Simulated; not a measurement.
ZrN3H6Cl: single-point calculation

ZrN3H6Cl, multiplicity 2, SMILES [NH2][Zr]([NH2])([NH2])[Cl], set up with UKS SVWN5/def2-mTZVPP.

The geometry comes from this level: PBE0-D4/def2-TZVP.

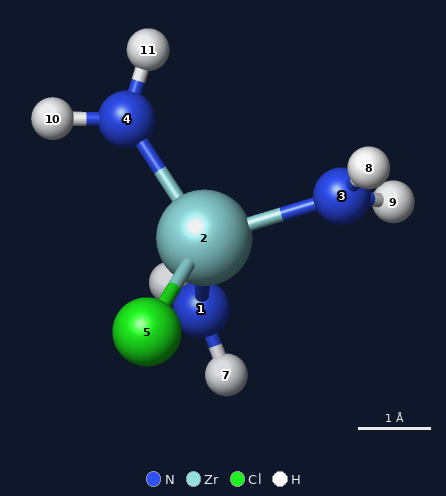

**Figure 1.** The structure (ball-and-stick view, seen at a tilt; atoms are numbered from 1 in the order of the input). Sticks mark near contacts.

### The input
```yaml
crystal:
  periodic: [false, false, false]
  atoms:
    - {symbol: N, position_ang: [-1.167533, -1.040395, -1.139028]}
    - {symbol: Zr, position_ang: [0.201081, 0.297119, -0.354768]}
    - {symbol: N, position_ang: [-0.802204, 1.435698, 1.010136]}
    - {symbol: N, position_ang: [1.516014, -0.837335, 0.659221]}
    - {symbol: Cl, position_ang: [1.221077, 1.624908, -2.014674]}
    - {symbol: H, position_ang: [-1.144482, -2.020202, -0.948333]}
    - {symbol: H, position_ang: [-1.840405, -0.738135, -1.800909]}
    - {symbol: H, position_ang: [-0.468016, 2.236956, 1.475678]}
    - {symbol: H, position_ang: [-1.740855, 1.244088, 1.309470]}
    - {symbol: H, position_ang: [2.326277, -1.296993, 0.196709]}
    - {symbol: H, position_ang: [1.697396, -0.865225, 1.664204]}
basis:
  gaussian: {orbitals: def2-mTZVPP}
magnetization: {spin_polarized: true, initial_magnetization: 1}
hamiltonian: {xc: {name: SVWN5}}
output: {forces: true}
```

Machine: 4 threads of Arm Neoverse V1, 23 GiB of memory available, shared host.

Command:
```bash
dft run in.yaml --threads 4 --pin off --events-out ev --progress --plain --max-ram 11315MiB
```

### The program's output
```
Error: a molecule whose nuclei and cores have a total charge of 56 cannot have a net charge of 0 together with 1 unpaired electrons
```

### What the run reported

| quantity | value |
| --- | --- |
| outcome | refused by the program |

### Diagnosis

The input was spoiled on purpose: the charge and multiplicity don't fit the number of electrons. The program refused the input: “a molecule whose nuclei and cores have a total charge of 56 cannot have a net charge of 0 together with 1 unpaired electrons”

Time and hardware: the run behind this (11 atoms in its input) lasted 0.05 s of wall time on 4 threads of Arm Neoverse V1. The machine was shared, so the time is rough. The program was a development build.
